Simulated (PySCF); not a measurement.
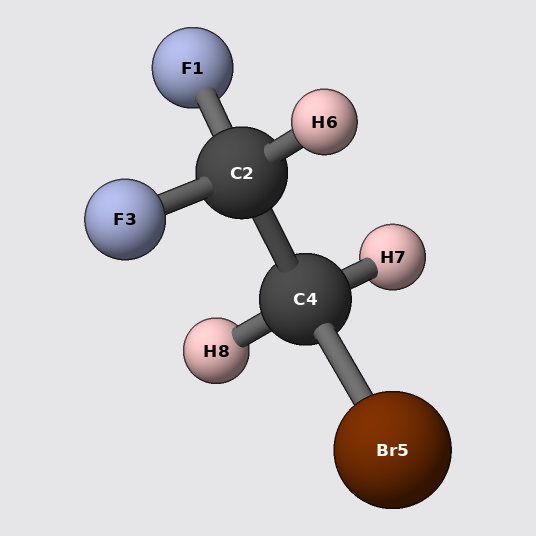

The questions are on isotropic NMR shieldings of the H atoms. Computed geometry: PBE0-D3(BJ)/def2-SVP optimisation. No frequency run is at hand to confirm it as a minimum. Method: GIAO WP04/pcSseg-2 NMR shielding, non-relativistic, gas phase (PySCF 2.14.0).

Give the isotropic NMR shieldings of the H atoms atom by atom.

| atom | σ (ppm) |
| --- | --- |
| H6 | 25.89 |
| H7 | 28.36 |
| H8 | 28.26 |

Timing: the WP04/pcSseg-2 NMR shielding run behind this (8 atoms in its input) took 32 s on one thread (processor not recorded).
